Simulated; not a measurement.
## Molecular dynamics of AlH4SClO (part 1 of 3)

The run: molecular dynamics of AlH4SClO. Method and program: RKS PBE/6-31G*.

It belongs to a series of runs on one base structure; here: dynamics from the highest image of the converged band. Figures and captions count atoms from 1; the log counts them from 0 in places.

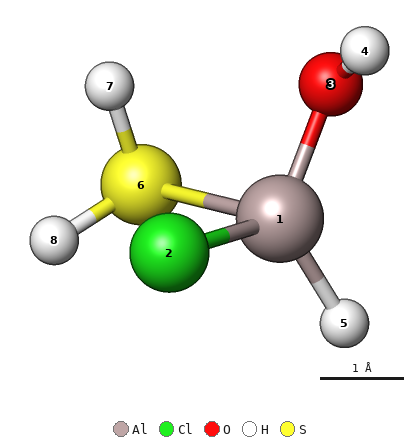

*The input geometry (ball-and-stick view, seen at a tilt; atoms are numbered from 1 in the order of the input). Sticks mark near contacts.*

Bond lengths as drawn: Al–Cl 2.16 Å, Al–H 1.59 Å, Al–O 1.74 Å, Al–S 2.55 Å, H–O 0.97 Å and H–S 1.36 Å.

Input:
```yaml
crystal:
  periodic: [false, false, false]
  atoms:
    - { symbol: Al, position_ang: [-0.03683, -0.012859, 0.184037] }
    - { symbol: Cl, position_ang: [-1.7e-05, -1.051128, 2.079153] }
    - { symbol: O, position_ang: [1.485927, 0.182718, -0.640439] }
    - { symbol: H, position_ang: [2.041763, -0.603821, -0.778325] }
    - { symbol: H, position_ang: [-1.432976, -0.050548, -0.58314] }
    - { symbol: S, position_ang: [0.00511, 2.413565, 0.975078] }
    - { symbol: H, position_ang: [1.301904, 2.313276, 1.37173] }
    - { symbol: H, position_ang: [-0.481983, 2.208795, 2.228105] }
basis:
  gaussian: { orbitals: "6-31G*" }
hamiltonian:
  xc: pbe
md:
  timestep: 0.5
  n_steps: 200
  ensemble: nve
  temperature: 100.0
  initial_velocities: maxwell_boltzmann
  seed: 7250
```

Command:
```bash
dft run input.yaml --threads 2 --pin off --max-ram 3072MiB --backend cpu --events-out ev --progress --plain --runs-dir out
```

What the program printed:
```
Engine: dft, aarch64-unknown-linux-gnu
Functional definition: PBE
  parameter kappa = 0.804
  parameter beta = 0.06672455060314922
  exchange = pbe_x(kappa = kappa, mu = beta*pi^2/3)
  correlation = pbe_c(beta = beta)
964 factors; their error is unknown
mean field evaluation 1: about -32046.2482 eV, gradient 6.0e1 eV
mean field evaluation 2: about -31937.3427 eV, gradient 1.8e2 eV
mean field evaluation 4: about -32052.5572 eV, gradient 1.3e1 eV
mean field evaluation 8: about -32053.0376 eV, gradient 2.5e-1 eV
mean field evaluation 16: about -32053.0006 eV, gradient 6.2e-5 eV
mean field -32053.00059214 eV, -1177.9260454570 hartree, gradient 6.2e-5 eV, S^2 0.000000; 0 other end points of the search recorded, 0 dependent functions left out
the calculation of the forces begins
reference -32053.00063680 eV, -1177.9260470983 hartree; 29, 29 occupied and 51, 51 virtual orbitals, 964 factors
md step     0: t =     0.00 fs  T =   100.0 K  F+E_penalty+E_count = -32053.00059214 eV  E_kin = 0.077556 eV  conserved = -32052.92303614 eV  (25 SCF iters)
these checks for a lower state are left out or cut short: starts, cluster_reference, orbital_swaps, neighbouring_geometries, increment
964 factors; their error is unknown
mean field -32052.99945109 eV, -1177.9260035243 hartree, gradient 2.5e-5 eV, S^2 0.000000; 0 other end points of the search recorded, 0 dependent functions left out
the calculation of the forces begins
reference -32052.99949575 eV, -1177.9260051655 hartree; 29, 29 occupied and 51, 51 virtual orbitals, 964 factors
md step     1: t =     0.50 fs  T =    98.6 K  F+E_penalty+E_count = -32052.99945109 eV  E_kin = 0.076441 eV  conserved = -32052.92301034 eV  (27 SCF iters)
[... from here on the SCF iterations and repeated set-up lines of each step are left out, up to the last step ...]
md step     2: t =     1.00 fs  T =    94.7 K  F+E_penalty+E_count = -32052.99641549 eV  E_kin = 0.073466 eV  conserved = -32052.92294998 eV  (27 SCF iters)
md step     3: t =     1.50 fs  T =    89.7 K  F+E_penalty+E_count = -32052.99241520 eV  E_kin = 0.069534 eV  conserved = -32052.92288156 eV  (27 SCF iters)
md step     4: t =     2.00 fs  T =    84.7 K  F+E_penalty+E_count = -32052.98851748 eV  E_kin = 0.065687 eV  conserved = -32052.92283070 eV  (27 SCF iters)
md step     5: t =     2.50 fs  T =    80.9 K  F+E_penalty+E_count = -32052.98552097 eV  E_kin = 0.062707 eV  conserved = -32052.92281398 eV  (22 SCF iters)
md step     6: t =     3.00 fs  T =    78.5 K  F+E_penalty+E_count = -32052.98369255 eV  E_kin = 0.060858 eV  conserved = -32052.92283431 eV  (22 SCF iters)
md step     7: t =     3.50 fs  T =    77.2 K  F+E_penalty+E_count = -32052.98272060 eV  E_kin = 0.059840 eV  conserved = -32052.92288047 eV  (27 SCF iters)
md step     8: t =     4.00 fs  T =    76.0 K  F+E_penalty+E_count = -32052.98189336 eV  E_kin = 0.058963 eV  conserved = -32052.92293033 eV  (27 SCF iters)
md step     9: t =     4.50 fs  T =    74.1 K  F+E_penalty+E_count = -32052.98044980 eV  E_kin = 0.057492 eV  conserved = -32052.92295803 eV  (27 SCF iters)
md step    10: t =     5.00 fs  T =    71.0 K  F+E_penalty+E_count = -32052.97798178 eV  E_kin = 0.055036 eV  conserved = -32052.92294536 eV  (27 SCF iters)
md step    11: t =     5.50 fs  T =    66.8 K  F+E_penalty+E_count = -32052.97470745 eV  E_kin = 0.051814 eV  conserved = -32052.92289366 eV  (27 SCF iters)
md step    12: t =     6.00 fs  T =    62.7 K  F+E_penalty+E_count = -32052.97144021 eV  E_kin = 0.048613 eV  conserved = -32052.92282735 eV  (27 SCF iters)
md step    13: t =     6.50 fs  T =    59.9 K  F+E_penalty+E_count = -32052.96920549 eV  E_kin = 0.046422 eV  conserved = -32052.92278346 eV  (22 SCF iters)
md step    14: t =     7.00 fs  T =    59.2 K  F+E_penalty+E_count = -32052.96867561 eV  E_kin = 0.045886 eV  conserved = -32052.92278921 eV  (22 SCF iters)
md step    15: t =     7.50 fs  T =    60.5 K  F+E_penalty+E_count = -32052.96975902 eV  E_kin = 0.046916 eV  conserved = -32052.92284346 eV  (22 SCF iters)
md step    16: t =     8.00 fs  T =    62.8 K  F+E_penalty+E_count = -32052.97161842 eV  E_kin = 0.048701 eV  conserved = -32052.92291749 eV  (27 SCF iters)
md step    17: t =     8.50 fs  T =    64.6 K  F+E_penalty+E_count = -32052.97310900 eV  E_kin = 0.050136 eV  conserved = -32052.92297290 eV  (28 SCF iters)
md step    18: t =     9.00 fs  T =    65.0 K  F+E_penalty+E_count = -32052.97335892 eV  E_kin = 0.050373 eV  conserved = -32052.92298548 eV  (27 SCF iters)
md step    19: t =     9.50 fs  T =    63.4 K  F+E_penalty+E_count = -32052.97215172 eV  E_kin = 0.049197 eV  conserved = -32052.92295442 eV  (27 SCF iters)
md step    20: t =    10.00 fs  T =    60.7 K  F+E_penalty+E_count = -32052.96995141 eV  E_kin = 0.047053 eV  conserved = -32052.92289830 eV  (27 SCF iters)
md step    21: t =    10.50 fs  T =    57.7 K  F+E_penalty+E_count = -32052.96762299 eV  E_kin = 0.044780 eV  conserved = -32052.92284316 eV  (27 SCF iters)
md step    22: t =    11.00 fs  T =    55.7 K  F+E_penalty+E_count = -32052.96602500 eV  E_kin = 0.043214 eV  conserved = -32052.92281134 eV  (21 SCF iters)
md step    23: t =    11.50 fs  T =    55.2 K  F+E_penalty+E_count = -32052.96565279 eV  E_kin = 0.042838 eV  conserved = -32052.92281525 eV  (21 SCF iters)
md step    24: t =    12.00 fs  T =    56.2 K  F+E_penalty+E_count = -32052.96644752 eV  E_kin = 0.043595 eV  conserved = -32052.92285267 eV  (22 SCF iters)
md step    25: t =    12.50 fs  T =    57.9 K  F+E_penalty+E_count = -32052.96782767 eV  E_kin = 0.044919 eV  conserved = -32052.92290853 eV  (27 SCF iters)
md step    26: t =    13.00 fs  T =    59.3 K  F+E_penalty+E_count = -32052.96892967 eV  E_kin = 0.045971 eV  conserved = -32052.92295869 eV  (27 SCF iters)
md step    27: t =    13.50 fs  T =    59.3 K  F+E_penalty+E_count = -32052.96898842 eV  E_kin = 0.046010 eV  conserved = -32052.92297851 eV  (28 SCF iters)
md step    28: t =    14.00 fs  T =    57.7 K  F+E_penalty+E_count = -32052.96771804 eV  E_kin = 0.044763 eV  conserved = -32052.92295459 eV  (27 SCF iters)
md step    29: t =    14.50 fs  T =    54.9 K  F+E_penalty+E_count = -32052.96550773 eV  E_kin = 0.042612 eV  conserved = -32052.92289563 eV  (27 SCF iters)
md step    30: t =    15.00 fs  T =    52.2 K  F+E_penalty+E_count = -32052.96327944 eV  E_kin = 0.040448 eV  conserved = -32052.92283166 eV  (27 SCF iters)
md step    31: t =    15.50 fs  T =    50.6 K  F+E_penalty+E_count = -32052.96201982 eV  E_kin = 0.039220 eV  conserved = -32052.92279994 eV  (21 SCF iters)
md step    32: t =    16.00 fs  T =    50.8 K  F+E_penalty+E_count = -32052.96221570 eV  E_kin = 0.039395 eV  conserved = -32052.92282070 eV  (21 SCF iters)
md step    33: t =    16.50 fs  T =    52.4 K  F+E_penalty+E_count = -32052.96354515 eV  E_kin = 0.040661 eV  conserved = -32052.92288386 eV  (21 SCF iters)
md step    34: t =    17.00 fs  T =    54.3 K  F+E_penalty+E_count = -32052.96503219 eV  E_kin = 0.042077 eV  conserved = -32052.92295486 eV  (27 SCF iters)
md step    35: t =    17.50 fs  T =    54.9 K  F+E_penalty+E_count = -32052.96557069 eV  E_kin = 0.042574 eV  conserved = -32052.92299706 eV  (27 SCF iters)
md step    36: t =    18.00 fs  T =    53.5 K  F+E_penalty+E_count = -32052.96448843 eV  E_kin = 0.041497 eV  conserved = -32052.92299178 eV  (27 SCF iters)
md step    37: t =    18.50 fs  T =    50.2 K  F+E_penalty+E_count = -32052.96184476 eV  E_kin = 0.038900 eV  conserved = -32052.92294437 eV  (27 SCF iters)
md step    38: t =    19.00 fs  T =    45.8 K  F+E_penalty+E_count = -32052.95835949 eV  E_kin = 0.035482 eV  conserved = -32052.92287707 eV  (27 SCF iters)
md step    39: t =    19.50 fs  T =    41.6 K  F+E_penalty+E_count = -32052.95507345 eV  E_kin = 0.032257 eV  conserved = -32052.92281684 eV  (21 SCF iters)
md step    40: t =    20.00 fs  T =    38.9 K  F+E_penalty+E_count = -32052.95292706 eV  E_kin = 0.030142 eV  conserved = -32052.92278464 eV  (21 SCF iters)
md step    41: t =    20.50 fs  T =    38.2 K  F+E_penalty+E_count = -32052.95242480 eV  E_kin = 0.029635 eV  conserved = -32052.92279027 eV  (26 SCF iters)
md step    42: t =    21.00 fs  T =    39.5 K  F+E_penalty+E_count = -32052.95348365 eV  E_kin = 0.030655 eV  conserved = -32052.92282844 eV  (21 SCF iters)
md step    43: t =    21.50 fs  T =    42.1 K  F+E_penalty+E_count = -32052.95550878 eV  E_kin = 0.032626 eV  conserved = -32052.92288238 eV  (28 SCF iters)
md step    44: t =    22.00 fs  T =    44.8 K  F+E_penalty+E_count = -32052.95766610 eV  E_kin = 0.034739 eV  conserved = -32052.92292721 eV  (28 SCF iters)
md step    45: t =    22.50 fs  T =    46.8 K  F+E_penalty+E_count = -32052.95927166 eV  E_kin = 0.036331 eV  conserved = -32052.92294018 eV  (28 SCF iters)
md step    46: t =    23.00 fs  T =    48.0 K  F+E_penalty+E_count = -32052.96014094 eV  E_kin = 0.037228 eV  conserved = -32052.92291269 eV  (27 SCF iters)
md step    47: t =    23.50 fs  T =    48.8 K  F+E_penalty+E_count = -32052.96071306 eV  E_kin = 0.037855 eV  conserved = -32052.92285822 eV  (27 SCF iters)
md step    48: t =    24.00 fs  T =    50.3 K  F+E_penalty+E_count = -32052.96183045 eV  E_kin = 0.039021 eV  conserved = -32052.92280955 eV  (21 SCF iters)
md step    49: t =    24.50 fs  T =    53.4 K  F+E_penalty+E_count = -32052.96423570 eV  E_kin = 0.041436 eV  conserved = -32052.92279996 eV  (21 SCF iters)
md step    50: t =    25.00 fs  T =    58.3 K  F+E_penalty+E_count = -32052.96806495 eV  E_kin = 0.045222 eV  conserved = -32052.92284306 eV  (21 SCF iters)
md step    51: t =    25.50 fs  T =    64.1 K  F+E_penalty+E_count = -32052.97265929 eV  E_kin = 0.049740 eV  conserved = -32052.92291888 eV  (27 SCF iters)
md step    52: t =    26.00 fs  T =    69.4 K  F+E_penalty+E_count = -32052.97684695 eV  E_kin = 0.053856 eV  conserved = -32052.92299095 eV  (27 SCF iters)
md step    53: t =    26.50 fs  T =    72.8 K  F+E_penalty+E_count = -32052.97950536 eV  E_kin = 0.056479 eV  conserved = -32052.92302616 eV  (27 SCF iters)
md step    54: t =    27.00 fs  T =    73.6 K  F+E_penalty+E_count = -32052.98007316 eV  E_kin = 0.057061 eV  conserved = -32052.92301233 eV  (27 SCF iters)
md step    55: t =    27.50 fs  T =    71.9 K  F+E_penalty+E_count = -32052.97874807 eV  E_kin = 0.055788 eV  conserved = -32052.92296038 eV  (27 SCF iters)
md step    56: t =    28.00 fs  T =    68.9 K  F+E_penalty+E_count = -32052.97632860 eV  E_kin = 0.053434 eV  conserved = -32052.92289489 eV  (27 SCF iters)
md step    57: t =    28.50 fs  T =    65.7 K  F+E_penalty+E_count = -32052.97383452 eV  E_kin = 0.050992 eV  conserved = -32052.92284212 eV  (27 SCF iters)
md step    58: t =    29.00 fs  T =    63.5 K  F+E_penalty+E_count = -32052.97209358 eV  E_kin = 0.049273 eV  conserved = -32052.92282061 eV  (21 SCF iters)
md step    59: t =    29.50 fs  T =    62.7 K  F+E_penalty+E_count = -32052.97144601 eV  E_kin = 0.048610 eV  conserved = -32052.92283610 eV  (21 SCF iters)
md step    60: t =    30.00 fs  T =    62.9 K  F+E_penalty+E_count = -32052.97165153 eV  E_kin = 0.048771 eV  conserved = -32052.92288048 eV  (27 SCF iters)
md step    61: t =    30.50 fs  T =    63.3 K  F+E_penalty+E_count = -32052.97202012 eV  E_kin = 0.049086 eV  conserved = -32052.92293378 eV  (27 SCF iters)
md step    62: t =    31.00 fs  T =    62.9 K  F+E_penalty+E_count = -32052.97172965 eV  E_kin = 0.048759 eV  conserved = -32052.92297038 eV  (26 SCF iters)
md step    63: t =    31.50 fs  T =    60.9 K  F+E_penalty+E_count = -32052.97022713 eV  E_kin = 0.047258 eV  conserved = -32052.92296927 eV  (27 SCF iters)
md step    64: t =    32.00 fs  T =    57.5 K  F+E_penalty+E_count = -32052.96754845 eV  E_kin = 0.044622 eV  conserved = -32052.92292610 eV  (27 SCF iters)
md step    65: t =    32.50 fs  T =    53.5 K  F+E_penalty+E_count = -32052.96437513 eV  E_kin = 0.041516 eV  conserved = -32052.92285952 eV  (27 SCF iters)
md step    66: t =    33.00 fs  T =    50.2 K  F+E_penalty+E_count = -32052.96173933 eV  E_kin = 0.038935 eV  conserved = -32052.92280437 eV  (21 SCF iters)
md step    67: t =    33.50 fs  T =    48.6 K  F+E_penalty+E_count = -32052.96048784 eV  E_kin = 0.037696 eV  conserved = -32052.92279176 eV  (21 SCF iters)
md step    68: t =    34.00 fs  T =    49.0 K  F+E_penalty+E_count = -32052.96080757 eV  E_kin = 0.037978 eV  conserved = -32052.92282969 eV  (21 SCF iters)
md step    69: t =    34.50 fs  T =    50.6 K  F+E_penalty+E_count = -32052.96211377 eV  E_kin = 0.039218 eV  conserved = -32052.92289591 eV  (27 SCF iters)
md step    70: t =    35.00 fs  T =    52.1 K  F+E_penalty+E_count = -32052.96338223 eV  E_kin = 0.040428 eV  conserved = -32052.92295398 eV  (27 SCF iters)
md step    71: t =    35.50 fs  T =    52.5 K  F+E_penalty+E_count = -32052.96370348 eV  E_kin = 0.040728 eV  conserved = -32052.92297531 eV  (27 SCF iters)
md step    72: t =    36.00 fs  T =    51.3 K  F+E_penalty+E_count = -32052.96272712 eV  E_kin = 0.039774 eV  conserved = -32052.92295288 eV  (27 SCF iters)
md step    73: t =    36.50 fs  T =    48.8 K  F+E_penalty+E_count = -32052.96078168 eV  E_kin = 0.037882 eV  conserved = -32052.92290005 eV  (28 SCF iters)
md step    74: t =    37.00 fs  T =    46.2 K  F+E_penalty+E_count = -32052.95867314 eV  E_kin = 0.035831 eV  conserved = -32052.92284194 eV  (27 SCF iters)
md step    75: t =    37.50 fs  T =    44.5 K  F+E_penalty+E_count = -32052.95730491 eV  E_kin = 0.034503 eV  conserved = -32052.92280194 eV  (21 SCF iters)
md step    76: t =    38.00 fs  T =    44.5 K  F+E_penalty+E_count = -32052.95730446 eV  E_kin = 0.034510 eV  conserved = -32052.92279493 eV  (21 SCF iters)
md step    77: t =    38.50 fs  T =    46.4 K  F+E_penalty+E_count = -32052.95878356 eV  E_kin = 0.035960 eV  conserved = -32052.92282330 eV  (21 SCF iters)
md step    78: t =    39.00 fs  T =    49.5 K  F+E_penalty+E_count = -32052.96130000 eV  E_kin = 0.038424 eV  conserved = -32052.92287615 eV  (21 SCF iters)
md step    79: t =    39.50 fs  T =    53.0 K  F+E_penalty+E_count = -32052.96403037 eV  E_kin = 0.041098 eV  conserved = -32052.92293272 eV  (27 SCF iters)
md step    80: t =    40.00 fs  T =    55.6 K  F+E_penalty+E_count = -32052.96610365 eV  E_kin = 0.043136 eV  conserved = -32052.92296803 eV  (27 SCF iters)
md step    81: t =    40.50 fs  T =    56.8 K  F+E_penalty+E_count = -32052.96698836 eV  E_kin = 0.044024 eV  conserved = -32052.92296406 eV  (27 SCF iters)
md step    82: t =    41.00 fs  T =    56.5 K  F+E_penalty+E_count = -32052.96676431 eV  E_kin = 0.043844 eV  conserved = -32052.92292077 eV  (27 SCF iters)
md step    83: t =    41.50 fs  T =    55.8 K  F+E_penalty+E_count = -32052.96611283 eV  E_kin = 0.043253 eV  conserved = -32052.92286023 eV  (26 SCF iters)
md step    84: t =    42.00 fs  T =    55.6 K  F+E_penalty+E_count = -32052.96596861 eV  E_kin = 0.043151 eV  conserved = -32052.92281790 eV  (22 SCF iters)
md step    85: t =    42.50 fs  T =    56.9 K  F+E_penalty+E_count = -32052.96697847 eV  E_kin = 0.044157 eV  conserved = -32052.92282154 eV  (21 SCF iters)
md step    86: t =    43.00 fs  T =    59.6 K  F+E_penalty+E_count = -32052.96908156 eV  E_kin = 0.046209 eV  conserved = -32052.92287263 eV  (21 SCF iters)
md step    87: t =    43.50 fs  T =    62.6 K  F+E_penalty+E_count = -32052.97148831 eV  E_kin = 0.048544 eV  conserved = -32052.92294467 eV  (27 SCF iters)
md step    88: t =    44.00 fs  T =    64.6 K  F+E_penalty+E_count = -32052.97308227 eV  E_kin = 0.050082 eV  conserved = -32052.92300007 eV  (27 SCF iters)
md step    89: t =    44.50 fs  T =    64.4 K  F+E_penalty+E_count = -32052.97299424 eV  E_kin = 0.049982 eV  conserved = -32052.92301221 eV  (27 SCF iters)
```

Time and hardware: the PBE/6-31G* dynamics run behind this (8 atoms in its input) took 4.6 min (wall time) on 2 threads of Arm Neoverse V1, with a peak memory of 0.12 GiB. The host was shared with other jobs. The program was a development build.
